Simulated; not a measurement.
# HSe (charge -1): test of scalar relativity in Python

A script is to give a test of scalar relativity; the system is HSe (charge -1). SMILES: [SeH-].

Program: an electronic-structure code, driven from Python. The levels of theory stand in the script. These are calculated values, not measurements.

## Step 1: The system

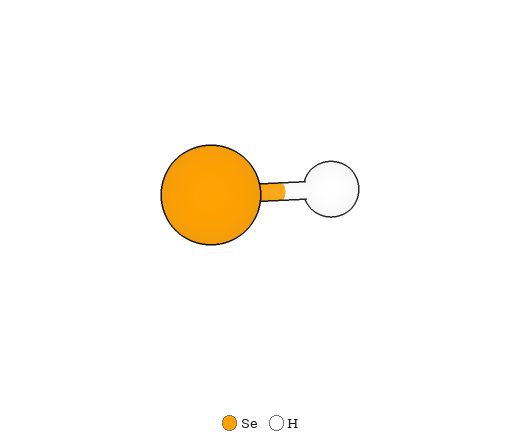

The starting structure, viewed from a chosen angle; selenium orange, hydrogen white.

No structure file is read: the coordinates are typed or built in the script.

## Step 2: Script

File hse_x2c.py:

```python
"""HSe(-) with and without the spin-free two-component Hamiltonian."""

import dft as az
import numpy as np

GEOMETRY = """
Se    0.76820    0.00000    0.00000
H    -0.76820    0.00000    0.00000
"""

geometry = az.Crystal.molecule()
for line in GEOMETRY.strip().splitlines():
    symbol, *xyz = line.split()
    geometry = geometry.atom(symbol, [float(v) for v in xyz])

setup = geometry.calculation()
setup = setup.functional("pbe", dispersion="d4").charge(-1)
setup = setup.forces()
# a set contracted for a scalar-relativistic Hamiltonian goes with the relativistic run
sets = {"none": "cc-pVTZ", "scalar": "cc-pVTZ-DK"}
found = {kind: setup.basis(gaussian=basis).pseudopotentials(relativity=kind).run(threads=1).report for kind, basis in sets.items()}
for kind, each in found.items():
    dipole = 4.803205 * np.linalg.norm(each["charge_distribution"]["dipole_moment_e_ang"])
    print(f"{kind:7s} E = {each['free_energy_ev']:.4f} eV  dipole {dipole:.3f} D  largest force component {np.abs(each['forces_ev_ang']).max():.4f} eV/A")
print(f"relativity lowers the total energy by {found['none']['free_energy_ev'] - found['scalar']['free_energy_ev']:.3f} eV")
```

## Step 3: The input behind the calls

The engine receives this input (first run):

```yaml
crystal:
  periodic: [false, false, false]
  atoms:
    - { symbol: Se, position_ang: [0.7682, 0.0, 0.0] }
    - { symbol: H, position_ang: [-0.7682, 0.0, 0.0] }
basis:
  gaussian:
    orbitals: cc-pVTZ
hamiltonian:
  xc: pbe
  dispersion: d4
  pseudopotentials:
    relativity: none
total_charge: -1.0
output:
  forces: true
```

## Step 4: Launch

Launch:

```console
python hse_x2c.py
```

What it wrote:

```text
none    E = -65358.2017 eV  dipole 0.057 D  largest force component 0.8163 eV/A
scalar  E = -66129.1113 eV  dipole 0.026 D  largest force component 0.8246 eV/A
relativity lowers the total energy by 770.910 eV
```

Wall time 1.6 s (1 thread of Arm Neoverse V2, shared host); peak memory 0.16 GiB.

## Step 5: Inputs of later runs

The engine's inputs for the other runs:

Run 2, against run 1:

```diff
@@ -8 +8 @@
-    orbitals: cc-pVTZ
+    orbitals: cc-pVTZ-DK
@@ -13 +13 @@
-    relativity: none
+    relativity: scalar
```

## Step 6: What each run gave

One row for each of the 2 runs:

| run | basis | relativity | energy (eV) | SCF cycles | CPU time (s) |
| --- | --- | --- | --- | --- | --- |
| 1 | cc-pVTZ | none | -65358.2017 | 14 | 0.53 |
| 2 | cc-pVTZ-DK | scalar | -66129.1113 | 14 | 0.58 |

## Step 7: Summary of results

| quantity | value |
| --- | --- |
| relativistic lowering of the total energy | 770.910 eV |
| runs compared | 2 |

What this shows: Both runs converged. Caveats:
- The geometry is a force-field or estimated start, not a minimum of this method. The basis set changes with the Hamiltonian (a set recontracted for scalar relativity), and most of the change in the total lies in the cores.
- An ion's dipole depends on the origin; the program takes it about the centre of nuclear charge.
- Anions want diffuse functions, which this basis lacks. The dipole of an ion depends on the origin.
